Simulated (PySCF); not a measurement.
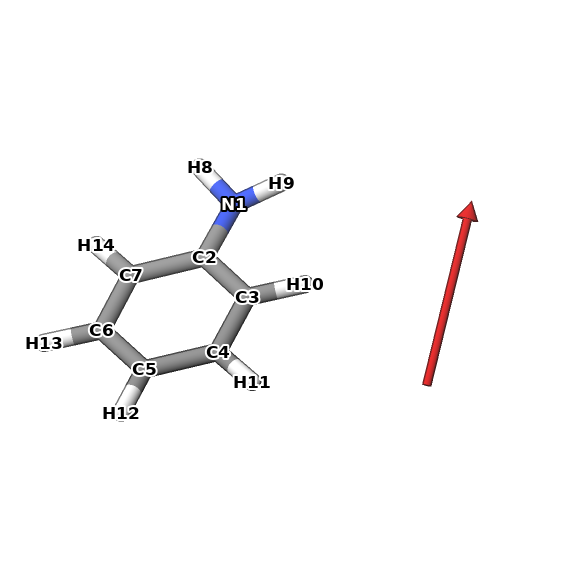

The arrow beside the molecule shows the direction of the dipole moment, from the negative to the positive end (its length means nothing). Computed geometry: PBE0-D3(BJ)/def2-SVP optimisation. No frequency run is at hand to confirm it as a minimum. Level of theory: PBE0/aug-cc-pVDZ, gas phase (PySCF 2.14.0).

### How large is the dipole moment?

1.70 D; it points from the side of H12 to the side of H8, H9 (the outermost atoms at the two ends).

Cost: the TDDFT PBE0/aug-cc-pVDZ run behind this (14 atoms in its input) took 28 s of wall time on one thread (processor not recorded).
